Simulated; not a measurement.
# Mo2CO2 MXene monolayer in a perpendicular field

What dipole does a perpendicular field induce in the Mo2CO2 MXene monolayer? A positive field points along +c.

Method: plane-wave DFT, PBE-D3(BJ), built-in PAW (set soft_1); PAW set soft_1.

## Step 1: Starting point

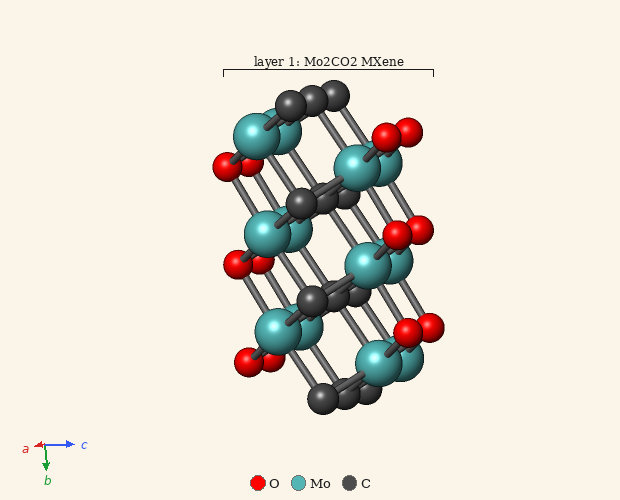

The cell as given, from the side, with the c axis across the page (oxygen red, molybdenum teal, carbon dark grey). 2×3×1 cells are drawn. Some periodic images of atoms are drawn too.

The cell holds 5 atoms: 2 O, 2 Mo and 1 C. Cell: a = 3.025 Å, b = 3.025 Å, c = 40.019 Å, α = 90.0°, β = 90.0°, γ = 120.0°. Vacuum lies along c.

## Step 2: Relaxation

The starting cell is a guess, so the in-plane lattice and the atoms are relaxed first, with the slab cut off from its images along the normal.

The input, input.yaml:

```yaml
crystal:
  lattice:
    - [3.024736, 0.0, 0.0]
    - [-1.512368, 2.6194982157, 0.0]
    - [0.0, 0.0, 40.0190393186]
  atoms:
    - { symbol: O, position: [0.3333333333, 0.6666666667, 0.443538883] }
    - { symbol: Mo, position: [0.6666666667, 0.3333333333, 0.4701771892] }
    - { symbol: C, position: [0.0, 0.0, 0.5] }
    - { symbol: Mo, position: [0.3333333333, 0.6666666667, 0.5298228108] }
    - { symbol: O, position: [0.6666666667, 0.3333333333, 0.556461117] }
  periodic: [true, true, false]
kpoints:
  mp_grid: { grid: [12, 12, 1] }
hamiltonian:
  xc: pbe
  dispersion: d3bj
  pseudopotentials: { kind: paw, paw: { folder: soft_1 } }
scf:
  occupations: { method: fermi_dirac, width: 0.05 }
  convergence: { dr2_threshold: 1.0e-09 }
relax:
  f_tol: 0.004
  max_steps: 90
  cell: {}
output:
  write_potential: true
  write_density: true
  volumetric_format: npy
```

Run with:

```sh
$ dft run input.yaml --threads 2 --pin off --max-ram 3072MiB --backend cpu --events-out ev --progress --plain --runs-dir out
```

Numbers of over 12 decimals in the logs are rounded to 6 here.

Output:

```text
Warning: relax.cell: scf.convergence.dr2_threshold = 1e-9 eV is looser than the 2.37188834691e-10 eV advised for a relaxation that steers and ends on the stress (1e-10 eV for each atom of the cell: 5, times the square of relax.cell.stress_2d_tol = 0.05 N/m over 14.5 Å (the atoms' height at the walk's start and 5 Å past either face), 3.444e-2 GPa, over a crystal's default 0.05). What an SCF threshold leaves in a stress goes as its square root, and in the free energy as the threshold itself, and one threshold admits the most on a small cell: [figures from the program's tests cut] Set scf.convergence.dr2_threshold to 2.37188834691e-10 eV or tighter. [rest of the remark cut]
Engine: dft, x86_64-unknown-linux-gnu
Pseudopotentials: kind: paw
Pseudopotential: O, paw, valence charge 6, recommended cutoff 420 eV (normal), soft_1/O.paw
Pseudopotential: Mo, paw, valence charge 14, recommended cutoff 420 eV (normal), soft_1/Mo.paw
Pseudopotential: C, paw, valence charge 4, recommended cutoff 420 eV (normal), soft_1/C.paw
Functional definition: PBE
  parameter kappa = 0.804
  parameter beta = 0.066725
  exchange = pbe_x(kappa = kappa, mu = beta*pi^2/3)
  correlation = pbe_c(beta = beta)
Crystal: 5 atoms, lattice volume = 317.082 Å³
Basis set: ecut = 420 eV, 6109 PW (Γ), exchange–correlation on 48×48×540 points (8 copies of the dense FFT grid, shifted against one another)
Bands: 27, of which v1, the nominal top of the filled ones, is band 22 counted from 1 (21 counted from 0)
Symmetry: 12 space group operations
Space group: P-3m1 (ITA 164), of the structure as read, at distance tolerance 6.8e-5 Å
k-points: 19 of 144
Non-local potential: O, projectors of the file, l = 0: 2, l = 1: 2, l = 2: 1
Non-local potential: Mo, projectors of the file, l = 0: 3, l = 1: 2, l = 2: 2, l = 3: 1
Non-local potential: C, projectors of the file, l = 0: 2, l = 1: 2, l = 2: 1
PAW form: soft (Blöchl's): semilocal exchange-correlation on the pseudo side does not see the compensation charge
PAW one-centre angular grid: O, 110 points (default); XC on 64 Gauss nodes
PAW one-centre angular grid: Mo, 590 points (default); XC on 64 Gauss nodes
PAW one-centre angular grid: C, 110 points (default); XC on 64 Gauss nodes
Initial density: superposition of atomic densities (neutral atoms: chi_scale 0, normalization atom)
Initial wavefunctions: pseudopotential atomic-orbital guess
Functional: x = pbe(κ = 0.804, μ = 0.219515), c = pbe(β = 0.066725)
SCF iter   1: F=—  HF=-11308.143076 eV  |F-HF|=—  |Δ(HF+E_count)|=         —  Δρ=9.85e-2  dr2=3.82e1  ethr=3.10e-3  ⟨swp⟩=15.1  Hψ=4206  notcnv=0
preconditioner: auto → LDOS  [insulator: Δε(μ)=0.241 eV  Ē_g=11.154 eV  σ=0.050 eV  W_gap=0.66  n_scr=24 (ndim 8)  ℏωp=11.0 eV  f_vac=0.804  D(μ)=1.29/eV (n_scr^D=10)  ε∞_Penn≈2.0  β→1.0]
SCF iter   2: F=—  HF=-11310.467836 eV  |F-HF|=—  |Δ(HF+E_count)|=    2.32e0  Δρ=1.60e-1  dr2=9.37e1  ethr=3.10e-3  ⟨swp⟩=6.2  Hψ=2196  notcnv=0  recentre
SCF iter   3: F=—  HF=-11299.211714 eV  |F-HF|=—  |Δ(HF+E_count)|=    1.13e1  Δρ=2.70e-2  dr2=3.21e0  ethr=3.10e-3  ⟨swp⟩=5.8  Hψ=2083  notcnv=0
SCF iter   4: F=—  HF=-11298.524552 eV  |F-HF|=—  |Δ(HF+E_count)|=   6.87e-1  Δρ=6.27e-3  dr2=1.27e-1  ethr=3.10e-3  ⟨swp⟩=3.8  Hψ=1365  notcnv=0
SCF iter   5: F=—  HF=-11298.516691 eV  |F-HF|=—  |Δ(HF+E_count)|=   7.86e-3  Δρ=1.69e-3  dr2=2.06e-2  ethr=2.89e-4  ⟨swp⟩=3.9  Hψ=1300  notcnv=0  defer=2
SCF iter   6: F=—  HF=-11298.513643 eV  |F-HF|=—  |Δ(HF+E_count)|=   3.05e-3  Δρ=1.04e-3  dr2=4.37e-3  ethr=4.68e-5  ⟨swp⟩=3.7  Hψ=1177  notcnv=0
SCF iter   7: F=—  HF=-11298.513067 eV  |F-HF|=—  |Δ(HF+E_count)|=   5.75e-4  Δρ=2.73e-4  dr2=4.57e-4  ethr=9.94e-6  ⟨swp⟩=3.6  Hψ=1106  notcnv=0  defer=1
SCF iter   8: F=—  HF=-11298.513036 eV  |F-HF|=—  |Δ(HF+E_count)|=   3.15e-5  Δρ=8.40e-5  dr2=4.05e-5  ethr=1.04e-6  ⟨swp⟩=3.1  Hψ=1122  notcnv=0
SCF iter   9: F=—  HF=-11298.513042 eV  |F-HF|=—  |Δ(HF+E_count)|=   6.36e-6  Δρ=2.92e-5  dr2=6.03e-6  ethr=9.21e-8  ⟨swp⟩=2.8  Hψ=926  notcnv=0
SCF iter  10: F=—  HF=-11298.513051 eV  |F-HF|=—  |Δ(HF+E_count)|=   8.82e-6  Δρ=8.41e-6  dr2=2.51e-7  ethr=1.37e-8  ⟨swp⟩=3.7  Hψ=1243  notcnv=0
SCF iter  11: F=—  HF=-11298.513102 eV  |F-HF|=—  |Δ(HF+E_count)|=   5.09e-5  Δρ=2.72e-6  dr2=3.84e-8  ethr=5.70e-10  ⟨swp⟩=3.7  Hψ=1318  notcnv=0
SCF iter  12: F=—  HF=-11298.513102 eV  |F-HF|=—  |Δ(HF+E_count)|=   1.93e-8  Δρ=1.02e-6  dr2=5.36e-9  ethr=8.74e-11  ⟨swp⟩=2.9  Hψ=891  notcnv=0
SCF iter  13: F=-11298.513102 eV  HF=-11298.513102 eV  |F-HF|=2.09e-10  |Δ(HF+E_count)|=   4.93e-9  Δρ=1.70e-7  dr2=1.15e-10  ethr=2.27e-12  ⟨swp⟩=14.0  Hψ=5002  notcnv=0
SCF 1 converged in 13 iterations: F = -11298.513102 eV  dr2 = 1.15e-10
  greatest PAW one-centre occupation: 0.999 electrons in one spin orbital (limit 2), on the Mo atom at site 3 (counted from 0), in its partial waves of l = 0
relax step   1: F+E_penalty+E_count = -11298.51310198 eV  Δ(F+E_penalty+E_count) = +0.000e0 eV  max|allowed force component| = 1.611e0 eV/Å  Δτ_max = 0.0000 Å  P = +6.396 N/m  Ω = 317.082 Å³  fix = [c, alpha, beta]  reactions: c +0.000 N/m  (13 SCF iters, accepted)
Crystal: 5 atoms, lattice volume = 326.623 Å³
Basis set: ecut = 420 eV, 6349 PW (Γ), exchange–correlation on 48×48×540 points (8 copies of the dense FFT grid, shifted against one another)
Initial density: handed on by an earlier stage of this run
Initial wavefunctions: those handed on with the density
iter 1 solved again at ethr=6.02e-5 eV; its pass at ethr=3.10e-3 eV (dr2=2.65e-2 eV) is discarded
SCF iter   1: F=—  HF=-11298.676485 eV  |F-HF|=—  |Δ(HF+E_count)|=         —  Δρ=3.76e-3  dr2=2.82e-2  ethr=6.02e-5  ⟨swp⟩=3.8  Hψ=5100  notcnv=0
preconditioner: auto → LDOS  [insulator: Δε(μ)=0.148 eV  Ē_g=8.586 eV  σ=0.050 eV  W_gap=0.53  n_scr=24 (ndim 8)  ℏωp=10.9 eV  f_vac=0.818  D(μ)=1.92/eV (n_scr^D=12)  ε∞_Penn≈2.6  β→1.0]
SCF iter   2: F=—  HF=-11298.676591 eV  |F-HF|=—  |Δ(HF+E_count)|=   1.05e-4  Δρ=1.90e-3  dr2=1.39e-2  ethr=6.02e-5  ⟨swp⟩=3.4  Hψ=1418  notcnv=0
SCF iter   3: F=—  HF=-11298.673031 eV  |F-HF|=—  |Δ(HF+E_count)|=   3.56e-3  Δρ=5.62e-4  dr2=1.30e-3  ethr=3.15e-5  ⟨swp⟩=3.1  Hψ=1281  notcnv=0
SCF iter   4: F=—  HF=-11298.672792 eV  |F-HF|=—  |Δ(HF+E_count)|=   2.39e-4  Δρ=1.03e-4  dr2=4.13e-5  ethr=2.95e-6  ⟨swp⟩=3.5  Hψ=1165  notcnv=0
SCF iter   5: F=—  HF=-11298.672766 eV  |F-HF|=—  |Δ(HF+E_count)|=   2.60e-5  Δρ=3.41e-5  dr2=2.72e-6  ethr=9.38e-8  ⟨swp⟩=3.4  Hψ=1244  notcnv=0
SCF iter   6: F=—  HF=-11298.672812 eV  |F-HF|=—  |Δ(HF+E_count)|=   4.57e-5  Δρ=9.66e-6  dr2=2.12e-7  ethr=6.18e-9  ⟨swp⟩=3.6  Hψ=1244  notcnv=0
[...]
SCF iter   8: F=-11298.680586 eV  HF=-11298.680586 eV  |F-HF|=1.51e-8  |Δ(HF+E_count)|=   5.24e-8  Δρ=3.27e-7  dr2=1.93e-10  ethr=2.27e-12  ⟨swp⟩=14.5  Hψ=5092  notcnv=0
SCF 3 converged in 8 iterations: F = -11298.680586 eV  dr2 = 1.93e-10
relax step   3: F+E_penalty+E_count = -11298.68058580 eV  Δ(F+E_penalty+E_count) = -7.773e-3 eV  max|allowed force component| = 6.074e-1 eV/Å  Δτ_max = 0.0369 Å  P = +0.574 N/m  Ω = 327.763 Å³  energy of the carried Pulay correction = -3.674e-3 eV  fix = [c, alpha, beta]  reactions: c +0.000 N/m  (8 SCF iters, accepted)
[...]
relax step   4: F+E_penalty+E_count = -11298.69009934 eV  Δ(F+E_penalty+E_count) = -9.514e-3 eV  max|allowed force component| = 1.185e-1 eV/Å  Δτ_max = 0.0279 Å  P = +0.230 N/m  Ω = 326.150 Å³  energy of the carried Pulay correction = -3.127e-3 eV  fix = [c, alpha, beta]  reactions: c +0.000 N/m  (8 SCF iters, accepted)
[...]
relax step   5: F+E_penalty+E_count = -11298.69191910 eV  Δ(F+E_penalty+E_count) = -1.820e-3 eV  max|allowed force component| = 4.765e-3 eV/Å  Δτ_max = 0.0149 Å  P = +0.117 N/m  Ω = 327.260 Å³  energy of the carried Pulay correction = -3.504e-3 eV  fix = [c, alpha, beta]  reactions: c +0.000 N/m  (7 SCF iters, accepted)
[...]
relax step   6: F+E_penalty+E_count = -11298.69188072 eV  Δ(F+E_penalty+E_count) = +3.837e-5 eV  max|allowed force component| = 2.610e-4 eV/Å  Δτ_max = 0.0002 Å  P = +0.007 N/m  Ω = 327.417 Å³  energy of the carried Pulay correction = -3.557e-3 eV  fix = [c, alpha, beta]  reactions: c +0.000 N/m  (5 SCF iters, accepted)
[...]
relax step   7: F+E_penalty+E_count = -11298.69631435 eV  Δ(F+E_penalty+E_count) = -4.434e-3 eV  max|allowed force component| = 4.656e-4 eV/Å  Δτ_max = 0.0000 Å  P = +0.124 N/m  Ω = 327.417 Å³  fix = [c, alpha, beta]  reactions: c +0.000 N/m  stress off target by 1.24e-1 N/m on what of the cell is left free  SCF on the basis re-selected at this cell (its energy is not comparable with the rows above)  (6 SCF iters)
[...]
relax step   8: F+E_penalty+E_count = -11298.69626596 eV  Δ(F+E_penalty+E_count) = +4.839e-5 eV  max|allowed force component| = 2.989e-5 eV/Å  Δτ_max = 0.0006 Å  P = +0.007 N/m  Ω = 327.613 Å³  energy of the carried Pulay correction = -6.821e-5 eV  fix = [c, alpha, beta]  reactions: c +0.000 N/m  (6 SCF iters, accepted)
iter 1 solved again at ethr=3.11e-7 eV; its pass at ethr=3.10e-3 eV (dr2=1.37e-4 eV) is discarded
SCF iter   1: F=—  HF=-11298.696314 eV  |F-HF|=—  |Δ(HF+E_count)|=         —  Δρ=3.05e-6  dr2=1.00e-8  ethr=3.11e-7  ⟨swp⟩=6.6  Hψ=6877  notcnv=0
eigensolver tolerance schedule: the retry pair's looser diagonalisation over-reported the residual by 13613.63 of it (diagonalisation noise at an unbounded share of the residual, at the tolerance the schedule requests for it); recorded, not acted on — ethr = c·dr2/N_el stays at c = 1.0e-1
preconditioner: auto → LDOS  [insulator: Δε(μ)=0.162 eV  Ē_g=8.499 eV  σ=0.050 eV  W_gap=0.58  n_scr=24 (ndim 8)  ℏωp=10.9 eV  f_vac=0.816  D(μ)=1.72/eV (n_scr^D=12)  ε∞_Penn≈2.6  β→1.0]
SCF iter   2: F=—  HF=-11298.696322 eV  |F-HF|=—  |Δ(HF+E_count)|=   8.22e-6  Δρ=2.86e-6  dr2=4.20e-8  ethr=2.28e-11  ⟨swp⟩=7.4  Hψ=2589  notcnv=0
SCF iter   3: F=—  HF=-11298.696322 eV  |F-HF|=—  |Δ(HF+E_count)|=   9.69e-9  Δρ=1.04e-6  dr2=2.09e-9  ethr=2.28e-11  ⟨swp⟩=3.8  Hψ=1248  notcnv=0
SCF iter   4: F=—  HF=-11298.696322 eV  |F-HF|=—  |Δ(HF+E_count)|=   1.97e-7  Δρ=5.99e-7  dr2=1.19e-9  ethr=2.27e-12  ⟨swp⟩=18.1  Hψ=5161  notcnv=0
SCF iter   5: F=-11298.696322 eV  HF=-11298.696322 eV  |F-HF|=1.42e-8  |Δ(HF+E_count)|=   1.83e-7  Δρ=8.95e-8  dr2=2.92e-11  ethr=2.27e-12  ⟨swp⟩=12.1  Hψ=4052  notcnv=0
SCF 9 converged in 5 iterations: F = -11298.696322 eV  dr2 = 2.92e-11
relax step   9: F+E_penalty+E_count = -11298.69632215 eV  Δ(F+E_penalty+E_count) = -5.619e-5 eV  max|allowed force component| = 2.977e-5 eV/Å  Δτ_max = 0.0000 Å  P = +0.007 N/m  Ω = 327.613 Å³  fix = [c, alpha, beta]  reactions: c +0.000 N/m  stress off target by 7.28e-3 N/m on what of the cell is left free  SCF on the basis re-selected at this cell (its energy is not comparable with the rows above)  (5 SCF iters)
basis re-selected at this cell: Δ(F+E_penalty+E_count) = -5.619e-5 eV, ΔP = +0.001 N/m vs the last step (what re-selecting the basis moved, of the pressure what is left beyond the Pulay correction that the steps carried, after the strain that the cell walked since its last selection, with what the two solves' SCF thresholds leave and, on support functions, any second-order correction that the steps lacked; it is no m [...]
WARN: The output density's exchange-correlation potential varies sharply where the density is thin. Do not read a vacuum level from v_tot or v_xc, or from such a field of the output density. On a cell that repeats whose density bears no net charge and no dipole along the vacuum's axis use v_es (v_loc + v_h of the components); under efield.dipole_correction with no amplitude use v_es + v_field, which holds any externa [...]
SCF converged after 5 iterations
Free energy (F): -11298.696322 eV
Harris-Foulkes:  -11298.696322 eV  (|F-HF|=1.42e-8)
Internal energy: -11298.681483 eV  (E = F + TS)
E sigma→0 (E₀):  -11298.688903 eV
Entropy (-TS):   -0.014839 eV (-2.968 meV/atom)
Fermi energy:    -6.326541 eV
--- Per-component energies (eV) ---
  E_band       = -1165.028165
  E_kinetic    = 1267.380345
  E_local      = -178462.949103  (includes V_loc(G=0)·N_el)
  E_nonlocal   = 421.456269
  E_hartree    = 88349.601053
  E_xc         = -543.092953
  E_vxc        = -680.689399  (∫ρ·V_xc dr)
  E_paw        = -6846.038848  (= ΣΔE_a)
  E_vpaw       = -409.429561  (= ΣTr[D̂ρ^β])
  E_aug_tail   = 0.001650  (compensation charges beyond the density's cutoff)
  E_ewald      = 84516.189988
  E_disp       = -1.229885  (pairwise vdW)
  E_smearing   = -0.014839  (= −TS)
  E_closure    = -0.000000  (closes the sum)
  Σ components = -11298.696322   (vs F -11298.696322, Δ=0.00e0)
--- Forces (eV/Å), atoms counted from 1 ---
  atom   1  O      0.00000000    -0.00000000     0.00000325
  atom   2  Mo    -0.00000000     0.00000000     0.00002977
  atom   3  C     -0.00000000     0.00000000     0.00000000
  atom   4  Mo     0.00000000    -0.00000000    -0.00002977
  atom   5  O     -0.00000000     0.00000000    -0.00000325
  max |Σ_I F_I| component: 2.78e-17 eV/Å
--- 2D stress c σ (N/m, compression-positive) ---
        0.007277       0.000000       0.000000
        0.000000       0.007277      -0.000000
        0.000000      -0.000000       0.000000
  P = ½ c Tr σ = 0.0073 N/m
--- Band table (eV; the first three rows and the last of 19) ---
  k-point 0: bands = [... 18 lower, -8.6678, -8.6678, -8.5943, -8.5943, -6.9461, -6.0420, -6.0420, -4.4435, ... 1 higher]
  k-point 1: bands = [... 18 lower, -9.3631, -8.6343, -8.1601, -7.9011, -6.8850, -5.9443, -5.8995, -4.4704, ... 1 higher]
  k-point 2: bands = [... 18 lower, -9.8891, -8.7761, -8.1750, -7.3716, -6.4590, -5.6912, -5.5757, -4.5248, ... 1 higher]
  k-point 18: bands = [... 18 lower, -10.3625, -10.3625, -6.9264, -6.7863, -6.7863, -4.8365, -4.8365, -4.2165, ... 1 higher]
  the weakly bound empty levels are not read free of the cell's end (no_gap_told)
--- Relaxed structure (7 steps of the walk, 7 accepted, 2 SCFs on fresh bases) ---
  F+E_penalty+E_count = -11298.69632215 eV   max|allowed force component| = 2.977e-5 eV/Å   (the final SCF, on the basis selected at the relaxed cell)
  cell:  # Å, volume = 327.6134 Å³
    - [3.074554, 0.0, 0]
    - [-1.537277, 2.662642, 0]
    - [0, 0, 40.0190393186]
  atoms:
    - { symbol: O, position: [0.333333, 0.666667, 0.443988] }
    - { symbol: Mo, position: [0.666667, 0.333333, 0.472075] }
    - { symbol: C, position: [0, 0, 0.5] }
    - { symbol: Mo, position: [0.333333, 0.666667, 0.527925] }
    - { symbol: O, position: [0.666667, 0.333333, 0.556012] }
```

The job ended after 33 s (2 threads of Intel Xeon Platinum 8559C (Emerald Rapids), shared host; peak memory 0.84 GiB).

This run has no spin polarisation, although Mo can carry a moment.

Step by step:

| step | energy less that of the first step (eV) | largest force component (eV/Å) | volume (Å³) |
| --- | --- | --- | --- |
| 1 | 0.0000 | 1.6106 | 317.08 |
| 2 | -0.1597 | 0.7268 | 326.62 |
| 3 | -0.1675 | 0.6075 | 327.76 |
| 4 | -0.1770 | 0.1185 | 326.15 |
| 5 | -0.1788 | 0.0048 | 327.26 |
| 6 | -0.1788 | 0.0003 | 327.42 |
| 7* | -0.1832 | 0.0005 | 327.42 |
| 8 | -0.1832 | 0.0000 | 327.61 |
| 9* | -0.1832 | 0.0000 | 327.61 |

Relaxation steps marked * repeat the geometry before them on a plane-wave basis chosen anew for their cell, so energy and pressure can jump there.

Forces are held to the 12 operations that the run works with; a distortion that breaks them can't arise in this run.

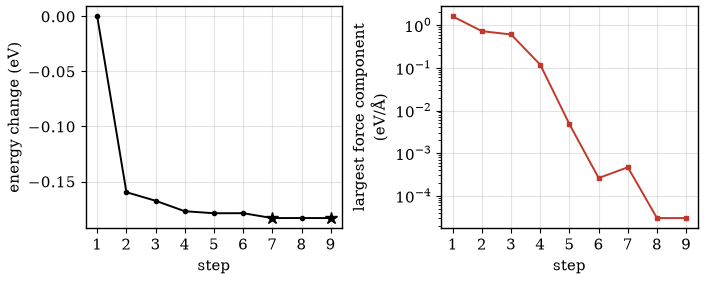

Energy and largest force along the relaxation. Stars mark steps on a basis chosen anew.

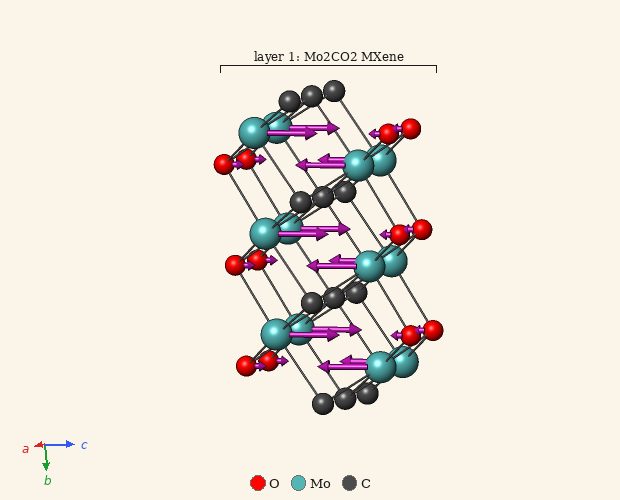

Displacements in the relaxation, exaggerated, measured against the changing cell; the longest in the cell stands for 0.08 Å. 2×3×1 cells are drawn. Some periodic images of atoms are drawn too.

| cell as run | before | after | change |
| --- | --- | --- | --- |
| a (Å) | 3.025 | 3.075 | +1.6 % |
| b (Å) | 3.025 | 3.075 | +1.6 % |

The atoms that moved most (Å, along periodic axes as changes of fractional coordinates times the final cell, across vacuum about the mean position):

| atom | dx | dy | dz | length |
| --- | --- | --- | --- | --- |
| Mo2 | 0.000 | 0.000 | 0.076 | 0.076 |
| Mo4 | 0.000 | 0.000 | -0.076 | 0.076 |
| O1 | 0.000 | 0.000 | 0.018 | 0.018 |
| O5 | 0.000 | 0.000 | -0.018 | 0.018 |

Final coordinates:

```cif
data_structure
_symmetry_space_group_name_H-M 'P 1'
_symmetry_Int_Tables_number 1
_cell_length_a 3.0746
_cell_length_b 3.0746
_cell_length_c 40.0190
_cell_angle_alpha 90.000
_cell_angle_beta 90.000
_cell_angle_gamma 120.000
_cell_volume 327.61
loop_
_atom_site_label
_atom_site_type_symbol
_atom_site_fract_x
_atom_site_fract_y
_atom_site_fract_z
_atom_site_occupancy
O1 O 0.33333 0.66667 0.44399 1
Mo2 Mo 0.66667 0.33333 0.47208 1
C3 C 0.00000 0.00000 0.50000 1
Mo4 Mo 0.33333 0.66667 0.52792 1
O5 O 0.66667 0.33333 0.55601 1
```

This step gave:

```yaml
energy_at_zero_smearing: -11298.6889 eV
```

The lattice constant a goes from 3.025 to 3.075 Å.

(Part 1 of 2 ends here.)

[Logs are printed without paths, hosts, clocks, repeated set-up lines and the standing remarks that a program may print on its own settings, such as how far it seeks lower states.]

[Hosts, paths, dates, database ids (printed as entryN), source tags and the programs' standing remarks are cut or masked in the printed files.]

[Maps of the electrostatic potential energy from the program leave out the sawtooth potential of an applied field or a dipole correction, so their vacuum need not be flat; planar profiles and work functions include it.]
